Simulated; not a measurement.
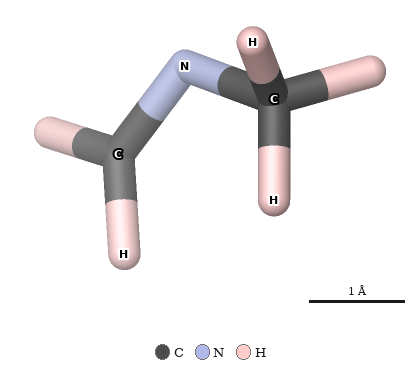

Fig. 1: The starting structure (stick view, seen at a tilt). Bond lengths as drawn: C–H 1.09 to 1.10 Å and C–N 1.26 to 1.45 Å.

**C2H5N: molecular dynamics (part 1 of 2)**

C2H5N, computed with RKS r2SCANh-D4/6-31G*.

One setting was made poor on purpose. It belongs to a series of runs on one base structure; here: dynamics from the start.

Input file:
```yaml
crystal:
  periodic: [false, false, false]
  atoms:
    - { symbol: C, position_ang: [-0.713284, 0.749838, -0.788004] }
    - { symbol: "N", position_ang: [0.453484, 0.315583, -0.564286] }
    - { symbol: C, position_ang: [0.625287, -0.566195, 0.568279] }
    - { symbol: H, position_ang: [-1.590915, 0.493574, -0.17263] }
    - { symbol: H, position_ang: [-0.878424, 1.417623, -1.634812] }
    - { symbol: H, position_ang: [-0.303222, -0.76763, 1.127143] }
    - { symbol: H, position_ang: [1.043565, -1.515091, 0.216366] }
    - { symbol: H, position_ang: [1.363519, -0.127712, 1.247944] }
basis:
  gaussian: { orbitals: "6-31G*" }
hamiltonian:
  xc: r2scanh
  dispersion: d4
md:
  timestep: 3.0
  n_steps: 40
  ensemble: nvt_nose_hoover
  temperature: 300.0
  initial_velocities: maxwell_boltzmann
  seed: 323268
  nose_hoover: { tau: 20.0, chain_length: 1 }
scf:
  lower_state_search: "off"
```

Run on 1 thread of Arm Neoverse V2, 24 GiB of memory available, shared host.

Run as:
```bash
dft run input.yaml --threads 1 --pin off --max-ram 2048MiB --backend cpu --events-out ev --progress --plain --runs-dir out
```

Log:
```
Engine: dft, aarch64-unknown-linux-gnu
Functional definition: r2SCANh
  parameter a = 0.1
  parameter k0 = 0.174
  parameter k1 = 0.065
  parameter a1 = 4.9479
  exchange = (1 - a)*r2scan_x(k0 = k0, k1 = k1, a1 = a1) + a*exact_x
  correlation = r2scan_c
these checks for a lower state are left out or cut short: stability, starts, cluster_reference, orbital_swaps, neighbouring_geometries, increment
659 factors; integrals over basis functions are off by at most 3.5e-4 eV
mean field evaluation 1: about -3638.0190 eV, gradient 4.1e1 eV
mean field evaluation 2: about -3634.5141 eV, gradient 5.6e1 eV
mean field evaluation 4: about -3642.0491 eV, gradient 1.6e0 eV
mean field evaluation 8: about -3642.0535 eV, gradient 9.3e-2 eV
mean field evaluation 16: about -3642.0535 eV, gradient 1.5e-6 eV
mean field -3642.05352985 eV, -133.8429985496 hartree, gradient 1.5e-6 eV, S^2 0.000000; 0 other end points of the search recorded, 0 dependent functions left out
the calculation of the forces begins
reference -3642.05353497 eV, -133.8429987374 hartree; 12, 12 occupied and 43, 43 virtual orbitals, 659 factors
md step     0: t =     0.00 fs  T =   300.0 K  F+E_penalty+E_count = -3642.07742091 eV  E_kin = 0.232668 eV  conserved = -3641.84475291 eV  (14 SCF iters)
these checks for a lower state are left out or cut short: stability, starts, cluster_reference, orbital_swaps, neighbouring_geometries, increment
659 factors; integrals over basis functions are off by at most 3.6e-4 eV
mean field -3641.80877929 eV, -133.8340041322 hartree, gradient 1.3e-6 eV, S^2 0.000000; 0 other end points of the search recorded, 0 dependent functions left out
[... from here on the field's lines of each further geometry are left out, up to the last ...]
md step     1: t =     3.00 fs  T =   154.9 K  F+E_penalty+E_count = -3641.83268743 eV  E_kin = 0.120103 eV  conserved = -3641.71291131 eV  (19 SCF iters, 3 dispersion substeps)
md step     2: t =     6.00 fs  T =   125.1 K  F+E_penalty+E_count = -3641.85176288 eV  E_kin = 0.097035 eV  conserved = -3641.75740626 eV  (18 SCF iters, 3 dispersion substeps)
md step     3: t =     9.00 fs  T =   217.8 K  F+E_penalty+E_count = -3641.93038376 eV  E_kin = 0.168880 eV  conserved = -3641.77048193 eV  (19 SCF iters, 3 dispersion substeps)
md step     4: t =    12.00 fs  T =   181.9 K  F+E_penalty+E_count = -3641.62989557 eV  E_kin = 0.141102 eV  conserved = -3641.50718631 eV  (18 SCF iters, 3 dispersion substeps)
md step     5: t =    15.00 fs  T =   281.1 K  F+E_penalty+E_count = -3641.59117771 eV  E_kin = 0.218016 eV  conserved = -3641.40528919 eV  (18 SCF iters, 3 dispersion substeps)
md step     6: t =    18.00 fs  T =   686.2 K  F+E_penalty+E_count = -3641.22479601 eV  E_kin = 0.532210 eV  conserved = -3640.75114186 eV  (19 SCF iters, 3 dispersion substeps)
md step     7: t =    21.00 fs  T =  2563.5 K  F+E_penalty+E_count = -3639.02363362 eV  E_kin = 1.988132 eV  conserved = -3637.03896753 eV  (23 SCF iters, 5 dispersion substeps)
md step     8: t =    24.00 fs  T =  4351.1 K  F+E_penalty+E_count = -3636.08738467 eV  E_kin = 3.374543 eV  conserved = -3631.54806947 eV  (25 SCF iters, 7 dispersion substeps)
md step     9: t =    27.00 fs  T =  1337.7 K  F+E_penalty+E_count = -3635.57765637 eV  E_kin = 1.037455 eV  conserved = -3631.61447566 eV  (21 SCF iters, 11 dispersion substeps)
md step    10: t =    30.00 fs  T =  1088.4 K  F+E_penalty+E_count = -3637.26564101 eV  E_kin = 0.844102 eV  conserved = -3632.43311685 eV  (27 SCF iters, 11 dispersion substeps)
md step    11: t =    33.00 fs  T =  2910.3 K  F+E_penalty+E_count = -3634.87566715 eV  E_kin = 2.257110 eV  conserved = -3626.03373191 eV  (28 SCF iters, 11 dispersion substeps)
md step    12: t =    36.00 fs  T =  5719.9 K  F+E_penalty+E_count = -3633.12050265 eV  E_kin = 4.436130 eV  conserved = -3612.81664347 eV  (27 SCF iters, 11 dispersion substeps)
md step    13: t =    39.00 fs  T =   465.0 K  F+E_penalty+E_count = -3633.19843036 eV  E_kin = 0.360649 eV  conserved = -3612.80486239 eV  (23 SCF iters, 13 dispersion substeps)
md step    14: t =    42.00 fs  T =   450.8 K  F+E_penalty+E_count = -3634.38705993 eV  E_kin = 0.349646 eV  conserved = -3612.75075710 eV  (22 SCF iters, 13 dispersion substeps)
md step    15: t =    45.00 fs  T =   601.2 K  F+E_penalty+E_count = -3636.16778554 eV  E_kin = 0.466229 eV  conserved = -3612.78246896 eV  (22 SCF iters, 13 dispersion substeps)
md step    16: t =    48.00 fs  T =   179.1 K  F+E_penalty+E_count = -3637.25827202 eV  E_kin = 0.138896 eV  conserved = -3613.43163193 eV  (29 SCF iters, 13 dispersion substeps)
md step    17: t =    51.00 fs  T =   112.1 K  F+E_penalty+E_count = -3637.64621812 eV  E_kin = 0.086961 eV  conserved = -3613.50777543 eV  (23 SCF iters, 13 dispersion substeps)
md step    18: t =    54.00 fs  T =   131.2 K  F+E_penalty+E_count = -3638.01204579 eV  E_kin = 0.101766 eV  conserved = -3613.49419631 eV  (22 SCF iters, 13 dispersion substeps)
md step    19: t =    57.00 fs  T =   174.0 K  F+E_penalty+E_count = -3638.48818813 eV  E_kin = 0.134943 eV  conserved = -3613.46788327 eV  (21 SCF iters, 13 dispersion substeps)
md step    20: t =    60.00 fs  T =   243.7 K  F+E_penalty+E_count = -3639.15119660 eV  E_kin = 0.188996 eV  conserved = -3613.42660025 eV  (20 SCF iters, 13 dispersion substeps)
md step    21: t =    63.00 fs  T =   345.5 K  F+E_penalty+E_count = -3640.10431952 eV  E_kin = 0.267920 eV  conserved = -3613.37323063 eV  (19 SCF iters, 13 dispersion substeps)
md step    22: t =    66.00 fs  T =   404.0 K  F+E_penalty+E_count = -3641.36037880 eV  E_kin = 0.313316 eV  conserved = -3613.44426415 eV  (18 SCF iters, 13 dispersion substeps)
md step    23: t =    69.00 fs  T =    89.9 K  F+E_penalty+E_count = -3641.94261030 eV  E_kin = 0.069761 eV  conserved = -3613.82459541 eV  (19 SCF iters, 13 dispersion substeps)
md step    24: t =    72.00 fs  T =    19.4 K  F+E_penalty+E_count = -3642.04435108 eV  E_kin = 0.015058 eV  conserved = -3613.88448802 eV  (19 SCF iters, 13 dispersion substeps)
md step    25: t =    75.00 fs  T =     3.5 K  F+E_penalty+E_count = -3642.04931929 eV  E_kin = 0.002738 eV  conserved = -3613.88274638 eV  (20 SCF iters, 13 dispersion substeps)
md step    26: t =    78.00 fs  T =     1.2 K  F+E_penalty+E_count = -3642.05438481 eV  E_kin = 0.000945 eV  conserved = -3613.88496164 eV  (20 SCF iters, 13 dispersion substeps)
md step    27: t =    81.00 fs  T =     0.8 K  F+E_penalty+E_count = -3642.05731579 eV  E_kin = 0.000586 eV  conserved = -3613.88598205 eV  (20 SCF iters, 13 dispersion substeps)
md step    28: t =    84.00 fs  T =     0.5 K  F+E_penalty+E_count = -3642.05881258 eV  E_kin = 0.000426 eV  conserved = -3613.88610025 eV  (13 SCF iters, 13 dispersion substeps)
md step    29: t =    87.00 fs  T =     0.5 K  F+E_penalty+E_count = -3642.05994469 eV  E_kin = 0.000349 eV  conserved = -3613.88612013 eV  (13 SCF iters, 13 dispersion substeps)
md step    30: t =    90.00 fs  T =     0.4 K  F+E_penalty+E_count = -3642.06094333 eV  E_kin = 0.000310 eV  conserved = -3613.88614767 eV  (13 SCF iters, 13 dispersion substeps)
md step    31: t =    93.00 fs  T =     0.4 K  F+E_penalty+E_count = -3642.06183867 eV  E_kin = 0.000288 eV  conserved = -3613.88616382 eV  (13 SCF iters, 13 dispersion substeps)
md step    32: t =    96.00 fs  T =     0.3 K  F+E_penalty+E_count = -3642.06265754 eV  E_kin = 0.000271 eV  conserved = -3613.88617392 eV  (13 SCF iters, 13 dispersion substeps)
md step    33: t =    99.00 fs  T =     0.3 K  F+E_penalty+E_count = -3642.06341504 eV  E_kin = 0.000258 eV  conserved = -3613.88618275 eV  (13 SCF iters, 13 dispersion substeps)
md step    34: t =   102.00 fs  T =     0.3 K  F+E_penalty+E_count = -3642.06411839 eV  E_kin = 0.000246 eV  conserved = -3613.88619068 eV  (13 SCF iters, 13 dispersion substeps)
md step    35: t =   105.00 fs  T =     0.3 K  F+E_penalty+E_count = -3642.06477313 eV  E_kin = 0.000236 eV  conserved = -3613.88619771 eV  (13 SCF iters, 13 dispersion substeps)
md step    36: t =   108.00 fs  T =     0.3 K  F+E_penalty+E_count = -3642.06538419 eV  E_kin = 0.000226 eV  conserved = -3613.88620399 eV  (13 SCF iters, 13 dispersion substeps)
md step    37: t =   111.00 fs  T =     0.3 K  F+E_penalty+E_count = -3642.06595583 eV  E_kin = 0.000218 eV  conserved = -3613.88620965 eV  (13 SCF iters, 13 dispersion substeps)
md step    38: t =   114.00 fs  T =     0.3 K  F+E_penalty+E_count = -3642.06649183 eV  E_kin = 0.000210 eV  conserved = -3613.88621475 eV  (12 SCF iters, 13 dispersion substeps)
the calculation of the forces begins
reference -3642.04312545 eV, -133.8426161948 hartree; 12, 12 occupied and 43, 43 virtual orbitals, 659 factors
md step    39: t =   117.00 fs  T =     0.3 K  F+E_penalty+E_count = -3642.06699560 eV  E_kin = 0.000203 eV  conserved = -3613.88621935 eV  (12 SCF iters, 13 dispersion substeps)
these checks for a lower state are left out or cut short: stability, starts, cluster_reference, orbital_swaps, neighbouring_geometries, increment
659 factors; integrals over basis functions are off by at most 3.5e-4 eV
mean field evaluation 288: about -3642.0436 eV, gradient 1.6e-6 eV
mean field -3642.04359371 eV, -133.8426334030 hartree, gradient 1.6e-6 eV, S^2 0.000000; 0 other end points of the search recorded, 0 dependent functions left out
the calculation of the forces begins
reference -3642.04359881 eV, -133.8426335906 hartree; 12, 12 occupied and 43, 43 virtual orbitals, 659 factors
md step    40: t =   120.00 fs  T =     0.3 K  F+E_penalty+E_count = -3642.06747024 eV  E_kin = 0.000197 eV  conserved = -3613.88622349 eV  (12 SCF iters, 13 dispersion substeps)
```

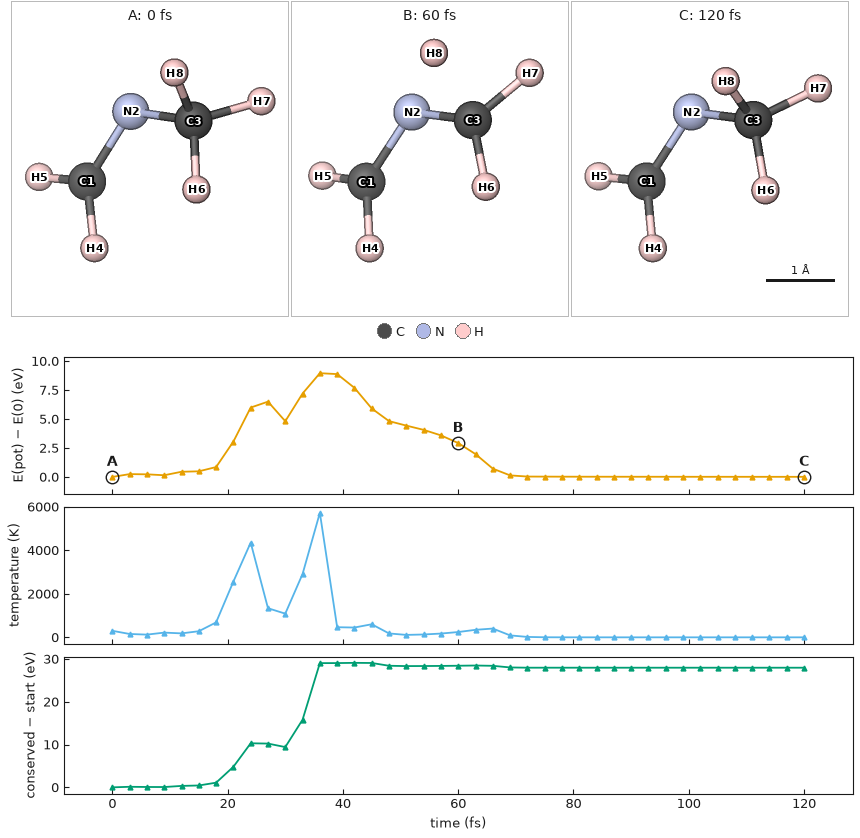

Fig. 2: Frames of the molecular dynamics (ball-and-stick, seen at a tilt) above the curves, on which the letters mark them. The trajectory kept here has 41 frames over 120 fs. The temperature starts at 300 K, ranges from 0 to 5720 K and averages 53 K over the second half. The potential energy ends 0.010 eV above its first value. The conserved quantity stays within 29 eV. After an unweighted best fit of the last frame on the first, the root-mean-square displacement is 0.08 Å.

```
Total energy: -3642.06747535 eV, -133.8435110370 hartree
Atom 0 at    -0.709171     0.776955    -0.772904 Å, force    -0.000530    -0.071612     0.015856 eV/Å
Atom 1 at     0.440037     0.283823    -0.583817 Å, force     0.073806     0.078072     0.000004 eV/Å
Atom 2 at     0.631511    -0.568669     0.568560 Å, force    -0.045609     0.019252    -0.016401 eV/Å
Atom 3 at    -1.578616     0.581606    -0.124153 Å, force     0.003480    -0.021372     0.001201 eV/Å
Atom 4 at    -0.866067     1.437814    -1.626969 Å, force    -0.009160    -0.002450     0.005953 eV/Å
Atom 5 at    -0.302583    -0.867626     1.071078 Å, force    -0.007536     0.027841     0.007196 eV/Å
Atom 6 at     1.180680    -1.464481     0.263156 Å, force    -0.032201    -0.014279    -0.005822 eV/Å
Atom 7 at     1.264787    -0.038849     1.289021 Å, force     0.017750    -0.015452    -0.007987 eV/Å
Dipole moment:    -0.232667    -0.049532     0.196621 e Å
Checks for a lower state left out: stability, starts, cluster_reference, orbital_swaps, neighbouring_geometries, increment
```

Trajectory as extended XYZ (Å, eV, eV/Å), 41 frames, from step=0 to step=40:
```
8
Properties=species:S:1:pos:R:3:forces:R:3 step=0 time_fs=0.0 energy=-3642.07742 temperature=300.0
C    -0.7133    0.7498   -0.7880   -0.0016  -0.0010   0.0020
N     0.4535    0.3156   -0.5643    0.0002   0.0009  -0.0014
C     0.6253   -0.5662    0.5683    0.0026  -0.0010   0.0009
H    -1.5909    0.4936   -0.1726   -0.0012   0.0004   0.0002
H    -0.8784    1.4176   -1.6348    0.0008   0.0010  -0.0020
H    -0.3032   -0.7676    1.1271    0.0007   0.0002  -0.0007
H     1.0436   -1.5151    0.2164   -0.0006  -0.0005   0.0001
H     1.3635   -0.1277    1.2479   -0.0008   0.0000   0.0008
8
Properties=species:S:1:pos:R:3:forces:R:3 step=1 time_fs=3.0 energy=-3641.83269 temperature=154.9
C    -0.7055    0.7521   -0.7760   -0.6529   0.9883  -1.4327
N     0.4472    0.3002   -0.5675    0.4276   0.2161   0.1701
C     0.6201   -0.5598    0.5571    1.0876   1.3280   2.3750
H    -1.6320    0.5176   -0.2652   -0.2183  -0.4121   0.8310
H    -0.8911    1.4594   -1.6108    0.4486  -0.3615   0.2400
H    -0.3049   -0.8051    1.1179    0.2149   0.1974  -0.0582
H     1.0893   -1.4604    0.2711    0.5253  -1.3353  -0.6650
H     1.4299   -0.1009    1.3056   -1.8327  -0.6208  -1.4601
8
Properties=species:S:1:pos:R:3:forces:R:3 step=2 time_fs=6.0 energy=-3641.85176 temperature=125.1
C    -0.7025    0.7615   -0.7744   -1.5852  -0.1622  -0.1320
N     0.4436    0.2862   -0.5696    0.2146   0.6412   0.0985
C     0.6227   -0.5437    0.5631    0.8166  -2.9815  -0.4937
H    -1.6922    0.5062   -0.2865    1.0914  -0.0943   0.3172
H    -0.8652    1.4702   -1.5660    0.2698   0.3594  -0.6700
H    -0.2881   -0.8257    1.1036   -0.1656   0.0533   0.0769
H     1.1807   -1.5208    0.2688   -1.0833   1.3367   0.1390
H     1.3383   -0.1276    1.2374    0.4417   0.8473   0.6642
8
Properties=species:S:1:pos:R:3:forces:R:3 step=3 time_fs=9.0 energy=-3641.93038 temperature=217.8
C    -0.7109    0.7699   -0.7737    0.1202   0.0078  -0.7836
N     0.4412    0.2758   -0.5712   -0.4252   1.1047  -0.1704
C     0.6314   -0.5490    0.5656   -0.8158  -2.2344  -0.9627
H    -1.6585    0.4864   -0.2806    0.3242   0.0218   0.3955
H    -0.8153    1.5125   -1.5786   -0.0097  -0.2925   0.0796
H    -0.2853   -0.8420    1.0958   -0.1274   0.0193   0.0685
H     1.1795   -1.4660    0.2784   -0.3018   0.1439  -0.0729
H     1.2835   -0.0811    1.2257    1.2355   1.2295   1.4459
8
Properties=species:S:1:pos:R:3:forces:R:3 step=4 time_fs=12.0 energy=-3641.62990 temperature=181.9
C    -0.7187    0.7786   -0.7787    1.7833  -0.1435  -0.8057
N     0.4361    0.2722   -0.5739   -0.4372   0.9954  -0.1666
C     0.6343   -0.5709    0.5611   -0.4129   3.8787   2.7763
H    -1.5957    0.4680   -0.2401   -0.7846   0.0996   0.4987
H    -0.7649    1.5303   -1.5845   -0.4549  -0.4001   0.2614
H    -0.2936   -0.8571    1.0937    0.1391   0.0582   0.0056
H     1.1520   -1.3972    0.2820    1.8328  -2.7501  -0.7512
H     1.3351    0.0740    1.3400   -1.6656  -1.7383  -1.8185
8
Properties=species:S:1:pos:R:3:forces:R:3 step=5 time_fs=15.0 energy=-3641.59118 temperature=281.1
C    -0.7136    0.7865   -0.7898    0.0695  -1.6082   1.5871
N     0.4280    0.2747   -0.5777    0.2995   0.3417   0.0309
C     0.6343   -0.5651    0.5769    1.9772  -1.3494  -0.5150
H    -1.5994    0.4576   -0.1543    0.5009   0.7921  -0.7979
H    -0.7525    1.5137   -1.5678   -0.6763   0.4984  -0.6694
H    -0.2900   -0.8677    1.0920   -0.0406  -0.1811  -0.0298
H     1.2842   -1.5671    0.2198   -1.6668   2.7332   1.2293
H     1.2425    0.0822    1.2989   -0.4634  -1.2267  -0.8354
8
Properties=species:S:1:pos:R:3:forces:R:3 step=6 time_fs=18.0 energy=-3641.22480 temperature=686.2
C    -0.7078    0.7829   -0.7896   -0.3822   0.3634  -0.0384
N     0.4216    0.2794   -0.5815    1.1874  -0.3324   0.0255
C     0.6489   -0.5689    0.5895   -4.3156  -6.2401  -6.7515
H    -1.5592    0.5164   -0.1353   -0.2559   0.3703  -0.3430
H    -0.7992    1.5402   -1.6093   -0.2770  -0.7492   0.6297
H    -0.2899   -0.8945    1.0876    0.1810  -0.1097  -0.2352
H     1.2751   -1.5035    0.2632   -1.0826   1.7662   0.7708
H     1.1054   -0.0171    1.1826    4.9450   4.9314   5.9421
8
Properties=species:S:1:pos:R:3:forces:R:3 step=7 time_fs=21.0 energy=-3639.02363 temperature=2563.5
C    -0.7047    0.7819   -0.7897   -0.4493   0.6637  -0.1534
N     0.4224    0.2822   -0.5852    1.8277  -1.2300   0.4624
C     0.6322   -0.6186    0.5530   -7.4376  14.6136   4.6212
H    -1.5403    0.6092   -0.1456   -1.0492  -0.2654   0.6350
H    -0.8712    1.5021   -1.5968    0.2192  -0.1942  -0.0904
H    -0.2739   -0.9317    1.0626   -0.3131   0.0475   0.3041
H     1.1714   -1.2841    0.3750    9.2652 -10.8012  -3.0226
H     1.3963    0.3115    1.5821   -2.0628  -2.8340  -2.7564
8
Properties=species:S:1:pos:R:3:forces:R:3 step=8 time_fs=24.0 energy=-3636.08738 temperature=4351.1
C    -0.7049    0.7855   -0.7909   -1.9528  -0.1522   1.6450
N     0.4341    0.2775   -0.5859    0.6776  -1.3338   1.1281
C     0.5649   -0.5628    0.5513    5.3067   1.2235   0.5456
H    -1.6099    0.6732   -0.1025    1.0014  -0.2294  -0.5309
H    -0.9199    1.4505   -1.5928    0.3603   0.5103  -1.0215
H    -0.2850   -0.9622    1.0646   -0.5755  -0.4310   0.3190
H     1.8447   -1.9776    0.2277   -2.6504   2.7862   0.6301
H     1.4952    0.3813    1.7241   -2.1674  -2.3735  -2.7155
8
Properties=species:S:1:pos:R:3:forces:R:3 step=9 time_fs=27.0 energy=-3635.57766 temperature=1337.7
C    -0.7173    0.7872   -0.7815   -0.1398   0.7277  -0.9903
N     0.4461    0.2669   -0.5804   -1.1539  -0.3444   0.8398
C     0.5492   -0.5149    0.5535    3.1439   0.8782   3.2028
H    -1.5859    0.7025   -0.1107    0.2514  -0.3157   0.1188
H    -0.9284    1.4511   -1.6657    0.6573  -0.7503   0.6969
H    -0.3359   -1.0164    1.0898    1.2770   0.5606  -1.0488
H     2.1351   -2.2726    0.1679   -1.6820   1.7333   0.3867
H     1.4058    0.2556    1.6253   -2.3540  -2.4894  -3.2058
8
Properties=species:S:1:pos:R:3:forces:R:3 step=10 time_fs=30.0 energy=-3637.26564 temperature=1088.4
C    -0.7255    0.7925   -0.7816    1.8813  -0.5698  -0.5239
N     0.4477    0.2588   -0.5729   -1.9556   0.4817   0.2003
C     0.5580   -0.4809    0.5734    1.8961  -0.3279   0.8284
H    -1.5541    0.6983   -0.1074   -0.5773  -0.2124   0.5764
H    -0.8881    1.3997   -1.6615    0.1518   0.0969  -0.2736
H    -0.2783   -1.0103    1.0325   -0.1026  -0.3220  -0.4776
H     2.1940   -2.3308    0.1586   -1.4271   1.5114   0.3727
H     1.1896    0.0081    1.3446    0.1334  -0.6579  -0.7027
8
Properties=species:S:1:pos:R:3:forces:R:3 step=11 time_fs=33.0 energy=-3634.87567 temperature=2910.3
C    -0.7195    0.7922   -0.7846    0.5512  -0.8740   0.6983
N     0.4391    0.2566   -0.5677   -1.2323   0.6156   0.2608
C     0.5736   -0.4637    0.5892  -14.1018 -10.1078 -17.4945
H    -1.5751    0.6817   -0.0668    0.5345   0.1351  -0.5937
H    -0.8553    1.3773   -1.6776   -0.1292   0.2135  -0.3473
H    -0.2530   -1.0285    0.9683   -0.5492  -0.5310  -0.0022
H     2.1311   -2.2618    0.1784   -1.4759   1.5898   0.3826
H     1.0774   -0.1749    1.1400   16.4027   8.9587  17.0960
```

Time and hardware: the r2SCANh-D4/6-31G* dynamics run behind this (8 atoms in its input) took 59 s on one thread of Arm Neoverse V2. The machine was shared with other jobs. The program was a development build.
